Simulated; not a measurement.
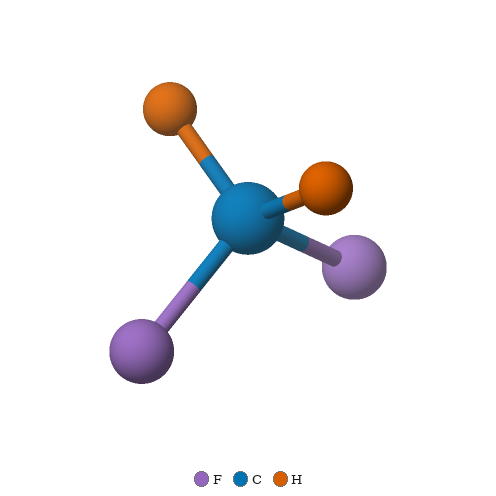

The picture shows a molecular structure as a ball-and-stick model. Every bond is drawn as one stick, whatever its order.

Computed geometry: PBE0-D4/def2-TZVP optimisation. No frequency run is at hand to confirm it as a minimum.

Question: Count the atoms of each element.

Answer: CH2F2, 5 atoms: 1 carbon, 2 hydrogen and 2 fluorine.

Question: How many atoms are distinct by symmetry?

Answer: 3: 2 F, 1 C, 2 H.

Time and hardware: a run of the PBE0-D4/def2-TZVP relaxation behind this (5 atoms in its input) took 1.8 s on 4 threads of Intel Xeon Platinum 8375C. The host was shared, so the time is rough. The program was a development build.
